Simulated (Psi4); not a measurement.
# NaF: property calculation

System: NaF, SMILES [F][Na].
Method: PBE/def2-TZVP, RKS (Psi4 1.11).

The geometry comes from this level: PBE0-D4/def2-TZVP.

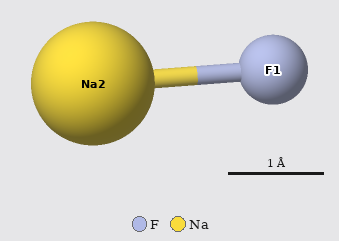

Fig. 1: The structure (ball-and-stick view, seen at a tilt; atoms are numbered from 1 in the order of the input). Sticks mark near contacts. Bond lengths as drawn: F–Na 1.92 Å.

**Results in brief**

```csv
quantity,value
outcome,converged
total energy,−262.008925 hartree
basis functions,63
HOMO,−4.95 eV
LUMO,−2.04 eV
dipole moment,7.52 D
hardware,"1 thread of Intel Xeon (Granite Rapids), 64 GiB of memory available, shared host"
wall time,9.3 s
peak memory,1.1 GiB
```

**Input file (calc.py)**
```python
import psi4

psi4.set_memory('1600 MB')
psi4.set_num_threads(1)
psi4.core.set_output_file('psi4.out', False)

molecule = psi4.geometry("""
0 1
F     -1.51952878     0.45372324    -0.79822032
Na     1.57527570    -0.56748476     0.80596819
units bohr
symmetry c1
""")

options = {'basis': 'def2-TZVP', 'puream': True, 'scf_type': 'pk', 'dft_radial_points': 250, 'dft_spherical_points': 1202}
psi4.set_options(options)

result, w = psi4.energy("pbe", molecule=molecule, return_wfn=True)
psi4.oeprop(w, "DIPOLE", "QUADRUPOLE", "MULLIKEN_CHARGES", "LOWDIN_CHARGES")
print('E =', round(result, 9))
for k, v in sorted(psi4.core.scalar_variables().items()):
    print(f'{k:45s} {v:18.10f}')
```

Run as:
```bash
python calc.py
```

**What the program printed**
```
=> Loading Basis Set <=

    Name: DEF2-TZVP
    Role: ORBITAL
    Keyword: BASIS

         ---------------------------------------------------------
                                   SCF
                              RKS Reference
                        1 Threads,   1525 MiB Core
         ---------------------------------------------------------

  ==> Geometry <==

    Molecular point group: c1
    Full point group: C_inf_v

    Geometry (in Bohr), charge = 0, multiplicity = 1:

       Center              X                  Y                   Z               Mass
    ------------   -----------------  -----------------  -----------------  -----------------
         F           -0.000000000000     0.000000000000    -1.988829476973    18.998403162730
         NA           0.000000000000    -0.000000000000     1.643539078709    22.989769282000

  Running in c1 symmetry.

  Rotational constants: A = ************  B =      0.43862  C =      0.43862 [cm^-1]
  Rotational constants: A = ************  B =  13149.53449  C =  13149.53449 [MHz]
  Nuclear repulsion =   27.254943567093321

  Charge       = 0
  Multiplicity = 1
  Electrons    = 20
  Nalpha       = 10
  Nbeta        = 10

  ==> Algorithm <==

  SCF Algorithm Type is PK.
  DIIS enabled.
  MOM disabled.
  Fractional occupation disabled.
  Guess Type is SAD.
  Energy threshold   = 1.00e-06
  Density threshold  = 1.00e-06
  Integral threshold = 1.00e-12

  ==> Primary Basis <==

  Basis Set: DEF2-TZVP
    Blend: DEF2-TZVP
    Number of shells: 23
    Number of basis functions: 63
    Number of Cartesian functions: 71
    Spherical Harmonics?: true
    Max angular momentum: 3

  ==> DFT Potential <==

   => LibXC <=

    Version 7.1.2

   => Composite Functional: PBE <=

    PBE GGA Exchange-Correlation Functional

    Deriv               =              1
    GGA                 =           TRUE
    Meta                =          FALSE

    Exchange Hybrid     =          FALSE
    MP2 Hybrid          =          FALSE

   => Exchange Functionals <=

    1.0000     XC_GGA_X_PBE

   => Correlation Functionals <=

    1.0000     XC_GGA_C_PBE

   => LibXC Density Thresholds  <==

    XC_GGA_C_PBE:  1.00E-12
    XC_GGA_X_PBE:  1.00E-15

   => Molecular Quadrature <=

    Radial Scheme          =       TREUTLER
    Pruning Scheme         =           NONE
    Nuclear Scheme         =       TREUTLER

    Blocking Scheme        =         OCTREE
    BS radius alpha        =              1
    Pruning alpha          =              1
    Radial Points          =            250
    Spherical Points       =           1202
    Total Points           =         573361
    Total Blocks           =           4272
    Max Points             =            256
    Max Functions          =             62
    Weights Tolerance      =       1.00E-15

  ==> Integral Setup <==

  Using in-core PK algorithm.
   Calculation information:
      Number of atoms:                   2
      Number of AO shells:              23
      Number of primitives:             45
      Number of atomic orbitals:        71
      Number of basis functions:        63

      Integral cutoff                 1.00e-12
      Number of threads:                 1

  Performing in-core PK
  Using 4066272 doubles for integral storage.
  We computed 36699 shell quartets total.
  Whereas there are 38226 unique shell quartets.

  ==> DiskJK: Disk-Based J/K Matrices <==

    J tasked:                  Yes
    K tasked:                   No
    wK tasked:                  No
    Memory [MiB]:              336
    Schwarz Cutoff:          1E-12

  Cached 100.0% of DFT collocation blocks in 0.789 [GiB].

  Minimum eigenvalue in the overlap matrix is 1.1447331637E-02.
  Reciprocal condition number of the overlap matrix is 3.1632792566E-03.
    Using symmetric orthogonalization.

  ==> Pre-Iterations <==

  SCF Guess: Superposition of Atomic Densities via on-the-fly atomic UHF (no occupation information).

   -------------------------
    Irrep   Nso     Nmo
   -------------------------
     A         63      63
   -------------------------
    Total      63      63
   -------------------------

  ==> Iterations <==

                        Total Energy        Delta E     RMS |[F,P]|

   @RKS iter SAD:  -261.60535610931947   -2.61605e+02   0.00000e+00
   @RKS iter   1:  -261.82647481793640   -2.21119e-01   1.15372e-02 ADIIS/DIIS
   @RKS iter   2:  -251.69118280001348    1.01353e+01   4.21292e-02 ADIIS/DIIS
   @RKS iter   3:  -261.99978863474303   -1.03086e+01   3.05660e-03 ADIIS/DIIS
   @RKS iter   4:  -262.00760718877393   -7.81855e-03   9.18151e-04 ADIIS/DIIS
   @RKS iter   5:  -262.00878016829034   -1.17298e-03   3.29258e-04 ADIIS/DIIS
   @RKS iter   6:  -262.00890019866148   -1.20030e-04   1.39594e-04 ADIIS/DIIS
   @RKS iter   7:  -262.00892488798439   -2.46893e-05   1.89391e-05 DIIS
   @RKS iter   8:  -262.00892530938046   -4.21396e-07   2.62212e-06 DIIS
   @RKS iter   9:  -262.00892531756415   -8.18369e-09   2.51315e-07 DIIS
  Energy and wave function converged.

  ==> Post-Iterations <==

   Electrons on quadrature grid:
      Ntotal   =   20.0000000018 ; deviation = 1.801e-09

    Orbital Energies [Eh]
    ---------------------

    Doubly Occupied:

       1A    -37.946068     2A    -24.055691     3A     -2.071397
       4A     -1.048944     5A     -1.048944     6A     -1.047314
       7A     -0.853064     8A     -0.190338     9A     -0.181738
      10A     -0.181738

    Virtual:

      11A     -0.074837    12A      0.002772    13A      0.002772
      14A      0.030822    15A      0.038060    16A      0.140679
      17A      0.140679    18A      0.164105    19A      0.188623
      20A      0.188623    21A      0.226611    22A      0.226611
      23A      0.277588    24A      0.676437    25A      0.726983
      26A      0.726983    27A      0.949065    28A      0.975414
      29A      0.975414    30A      0.986792    31A      0.986792
      32A      1.021622    33A      1.131708    34A      1.131708
      35A      1.182798    36A      2.045951    37A      2.045951
      38A      2.102676    39A      2.102676    40A      2.270707
      41A      3.279627    42A      3.279627    43A      3.292200
      44A      3.481552    45A      3.985936    46A      5.541853
      47A      5.541853    48A      5.552392    49A      5.552392
      50A      5.647745    51A      6.905592    52A      6.905592
      53A      6.911711    54A      6.911711    55A      6.916979
      56A      6.916979    57A      6.945204    58A      8.274167
      59A      8.274168    60A      8.312017    61A      8.312017
      62A      8.457190    63A     56.421055

    Final Occupation by Irrep:
              A
    DOCC [    10 ]
    NA   [    10 ]
    NB   [    10 ]

  @RKS Final Energy:  -262.00892531756415

   => Energetics <=

    Nuclear Repulsion Energy =             27.2549435670933207
    One-Electron Energy =                -423.6494922756559163
    Two-Electron Energy =                 159.1494410722237944
    DFT Exchange-Correlation Energy =     -24.7638176812253334
    Empirical Dispersion Energy =           0.0000000000000000
    VV10 Nonlocal Energy =                  0.0000000000000000
    Total Energy =                       -262.0089253175641488

Computation Completed

Properties will be evaluated at   0.000000,   0.000000,   0.000000 [a0]

Properties computed using the SCF density matrix

 Multipole Moments:

 ------------------------------------------------------------------------------------
     Multipole            Electronic (a.u.)      Nuclear  (a.u.)        Total (a.u.)
 ------------------------------------------------------------------------------------

 L = 1.  Multiply by 2.5417464519 to convert [e a0] to [Debye]
 Dipole X            :         -0.0000000            0.0000000           -0.0000000
 Dipole Y            :          0.0000000           -0.0000000            0.0000000
 Dipole Z            :          2.7777498            0.1794646            2.9572143
 Magnitude           :                                                    2.9572143

 ------------------------------------------------------------------------------------

	total time  =          8 seconds =       0.13 minutes

Properties will be evaluated at   0.000000,   0.000000,   0.000000 [a0]
OEProp: No title given, name of density matrix used for the following properties is 'SCF density'

 Multipole Moments:

 ------------------------------------------------------------------------------------
     Multipole            Electronic (a.u.)      Nuclear  (a.u.)        Total (a.u.)
 ------------------------------------------------------------------------------------

 L = 1.  Multiply by 2.5417464519 to convert [e a0] to [Debye]
 Dipole X            :         -0.0000000            0.0000000           -0.0000000
 Dipole Y            :          0.0000000           -0.0000000            0.0000000
 Dipole Z            :          2.7777498            0.1794646            2.9572143
 Magnitude           :                                                    2.9572143

 L = 2.  Multiply by 1.3450342976 to convert [e a0^2] to [Debye ang]
 Quadrupole XX       :         -7.8708792            0.0000000           -7.8708792
 Quadrupole XY       :         -0.0000000           -0.0000000           -0.0000000
 Quadrupole XZ       :          0.0000000            0.0000000            0.0000000
 Quadrupole YY       :         -7.8708792            0.0000000           -7.8708792
 Quadrupole YZ       :         -0.0000000           -0.0000000           -0.0000000
 Quadrupole ZZ       :        -72.9542897           65.3124119           -7.6418778
 Traceless XX        :         21.6944702          -21.7708040           -0.0763338
 Traceless YY        :         21.6944702          -21.7708040           -0.0763338
 Traceless ZZ        :        -43.3889403           43.5416080            0.1526676

 ------------------------------------------------------------------------------------
  Mulliken Charges: (a.u.)
   Center  Symbol    Alpha    Beta     Spin     Total
       1     F     4.84978  4.84978  0.00000 -0.69956
       2    NA     5.15022  5.15022  0.00000  0.69956

   Total alpha = 10.00000, Total beta = 10.00000, Total charge = -0.00000

  Lowdin Charges: (a.u.)
   Center  Symbol    Alpha    Beta     Spin     Total
       1     F     4.74558  4.74558  0.00000 -0.49115
       2    NA     5.25442  5.25442  0.00000  0.49115

  Total alpha = 10.00000, Total beta = 10.00000, Total charge = -0.00000
```

**Standard output**
```
E = -262.008925318
CURRENT ENERGY                                   -262.0089253176
CURRENT REFERENCE ENERGY                         -262.0089253176
DD SOLVATION ENERGY                                 0.0000000000
DFT FUNCTIONAL TOTAL ENERGY                      -262.0089253176
DFT TOTAL ENERGY                                 -262.0089253176
DFT VV10 ENERGY                                     0.0000000000
DFT XC ENERGY                                     -24.7638176812
GRID ELECTRONS ALPHA                               10.0000000009
GRID ELECTRONS BETA                                10.0000000009
GRID ELECTRONS TOTAL                               20.0000000018
NUCLEAR REPULSION ENERGY                           27.2549435671
ONE-ELECTRON ENERGY                              -423.6494922757
PCM POLARIZATION ENERGY                             0.0000000000
PE ENERGY                                           0.0000000000
SCF ITERATION ENERGY                             -262.0089253176
SCF ITERATIONS                                      9.0000000000
SCF TOTAL ENERGY                                 -262.0089253176
TWO-ELECTRON ENERGY                               159.1494410722
XC GRID RADIAL POINTS                             250.0000000000
XC GRID SPHERICAL POINTS                         1202.0000000000
XC GRID TOTAL POINTS                           573361.0000000000
```

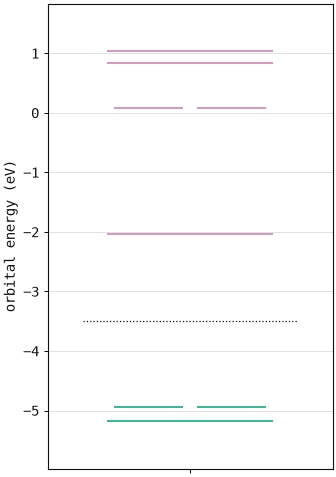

Fig. 2: Orbital energies near the frontier; the dotted line parts filled from empty levels, and levels within 0.02 eV of each other stand side by side. Highest filled −4.95 eV, lowest empty −2.04 eV, 2.91 eV apart.

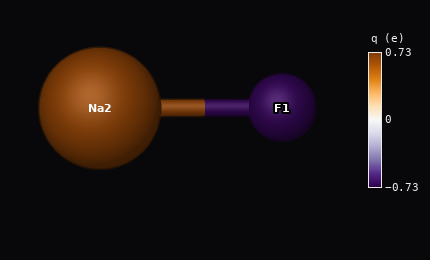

Fig. 3: Mulliken charges, as the colour of each atom (ball-and-stick view, seen on its broad side; atoms are numbered from 1 in the order of the input). By element: F −0.70 and Na +0.70 e.
